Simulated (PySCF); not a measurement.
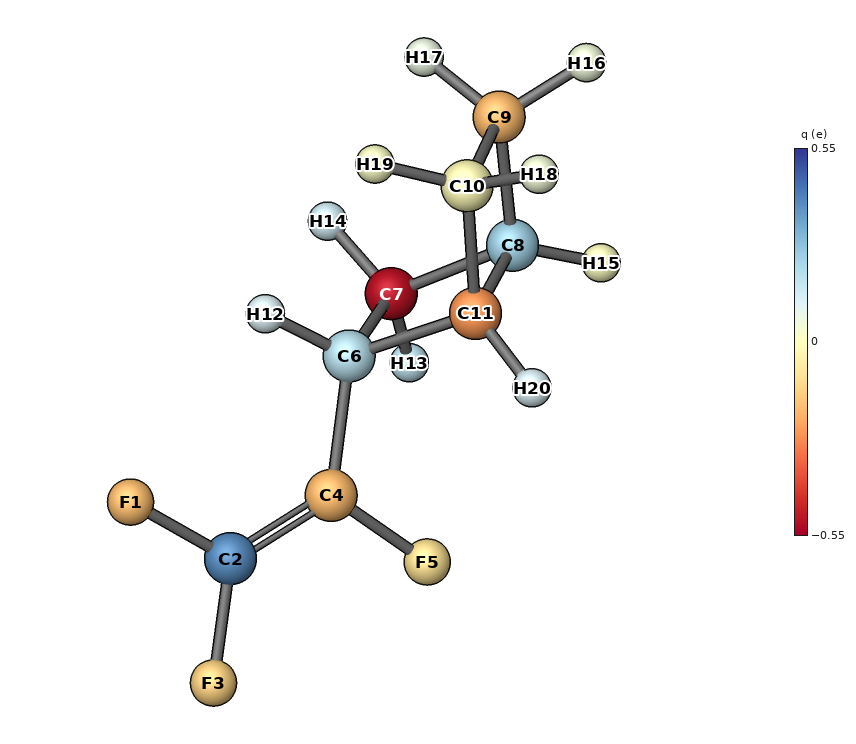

Atoms are coloured by their ESP-fitted charges. Computed geometry: GFN2-xTB optimisation. No frequency run is at hand to confirm it as a minimum. Properties computed with PBE0/pcSseg-1, gas phase (PySCF 2.14.0).

Give the ESP-fitted charges atom by atom.

| atom | value (e) |
| --- | --- |
| F1 | −0.18 |
| C2 | 0.39 |
| F3 | −0.13 |
| C4 | −0.19 |
| F5 | −0.09 |
| C6 | 0.19 |
| C7 | −0.50 |
| C8 | 0.24 |
| C9 | −0.19 |
| C10 | −0.01 |
| C11 | −0.25 |
| H12 | 0.11 |
| H13 | 0.17 |
| H14 | 0.14 |
| H15 | 0.01 |
| H16 | 0.05 |
| H17 | 0.07 |
| H18 | 0.05 |
| H19 | 0.02 |
| H20 | 0.12 |

Cost: the PBE0/pcSseg-1 NMR shielding run behind this (20 atoms in its input) took 50 s of wall time on one thread (processor not recorded).
